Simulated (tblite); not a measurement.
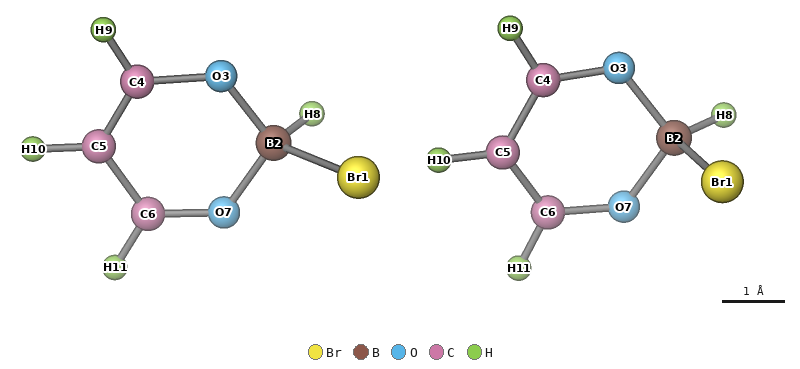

Two geometries of C3H4BBrO2, drawn at one scale. One is the start of a relaxation, the other its converged end. Style: ball-and-stick. Shown at a tilt.

Level of theory: tblite, GFN2-xTB geometry optimisation, gas phase. 

Which of the two is the end point?

Answer. The right one is the relaxed one. After 47 geometry steps the energy has fallen by 0.606 eV. Br1 moves most after the best rigid fit: 0.63 Å. Largest moves by element: Br 0.63 Å, H 0.38 Å, O 0.27 Å, C 0.18 Å, B 0.18 Å. Among the contacts that change: O3–C4 1.374 → 1.270 Å, C4–C5 1.314 → 1.389 Å, C5–C6 1.452 → 1.389 Å, B2–H8 1.228 → 1.180 Å. Among the angles between lasting bonds that change: Br1–B2–H8 105.2° → 113.1°, Br1–B2–O3 113.4° → 106.1°, O3–B2–H8 105.1° → 110.5°. Groups turn about B2–O7 by about 25°, B2–O3 by about 25°. Cost: 0.43 s on 1 thread of Arm Neoverse N1, on a shared host.
